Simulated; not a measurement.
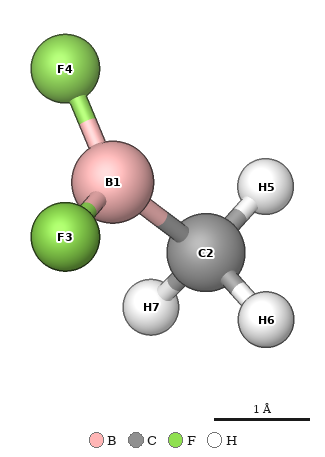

CH$_{3}$BF$_{2}$, before the relaxation. A ball-and-stick model, seen from a free direction.



The calculation used RKS PBE0-D4/def2-TZVP.

Input
```yaml
crystal:
  periodic: [false, false, false]
  atoms:
    - {symbol: B, position_ang: [-0.478174, 0.689551, -0.377565]}
    - {symbol: C, position_ang: [0.585149, 0.179658, -1.390589]}
    - {symbol: F, position_ang: [-1.723669, 0.230608, -0.371244]}
    - {symbol: F, position_ang: [-0.239937, 1.703508, 0.445235]}
    - {symbol: H, position_ang: [1.600011, 0.306998, -1.012955]}
    - {symbol: H, position_ang: [0.424719, -0.865661, -1.655839]}
    - {symbol: H, position_ang: [0.505236, 0.765585, -2.313968]}
basis:
  gaussian: {orbitals: def2-TZVP}
hamiltonian: {xc: pbe0, dispersion: d4}
relax: {f_tol: 0.005, max_steps: 200}
```

Run as
```bash
dft run in.yaml --threads 4 --pin off --events-out ev --progress --plain --max-ram 9574MiB
```

### Predict the outcome.

After 5 accepted moves (6 points after the start) the energy has fallen by 0.23 kcal/mol. Largest force component: 0.45 eV/Å at the start, 0.00095 eV/Å at the end. The line search rejected the trial step at point 1 of the run, counted from 0. The largest move after the best rigid fit is that of B1, 0.028 Å. Largest moves by element: B 0.028 Å, F 0.014 Å, H 0.013 Å, C 0.002 Å. Among the contacts that change: B1–F3 1.327 → 1.323 Å.

History of the run:

```tsv
step	E − E(0), kcal/mol	largest force component, eV/Å	note
0	0.00	0.4453	
1	1.79	1.4789	rejected
2	-0.23	0.0317	
3	-0.23	0.0152	
4	-0.23	0.0143	
5	-0.23	0.0110	
6	-0.23	0.0009
```

The structure at the end:

```xyz
7

B    -0.4879    0.7092   -0.3953
C     0.5836    0.1811   -1.3903
F    -1.7173    0.2215   -0.3624
F    -0.2356    1.6928    0.4528
H     1.5971    0.3108   -1.0091
H     0.4189   -0.8644   -1.6535
H     0.5147    0.7592   -2.3192
```

Run time: the PBE0-D4/def2-TZVP relaxation behind this (7 atoms in its input) took 14 s of wall time on 4 threads of Arm Neoverse N1. The host was shared with other jobs. The program was a development build.
